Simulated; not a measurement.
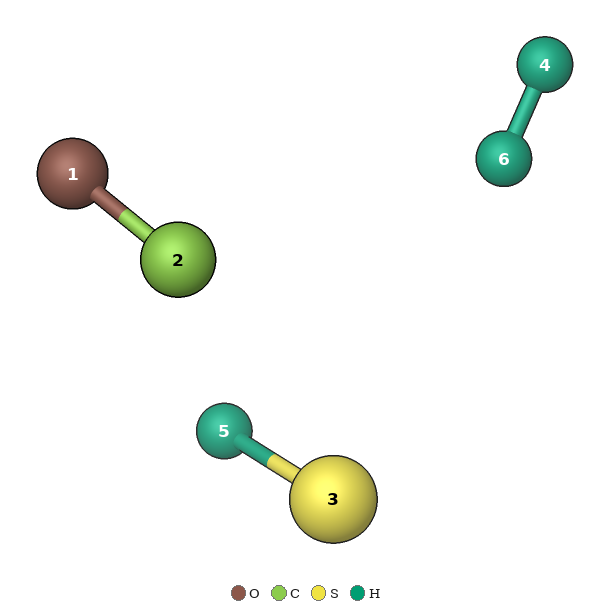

The atoms are numbered. The species has charge −1 and is a spin singlet. The geometry was computed by an optimisation with PBE0-D4/def2-TZVPD. No frequency run is at hand to confirm it as a minimum.

Which bond is the longest?

S3–H5, 1.346 Å.

Cost: the PBE0-D4/def2-TZVPD run behind this (6 atoms in its input) took 35 s on 2 threads of Arm Neoverse V2. The host was shared, so the time is rough. The program was a development build.
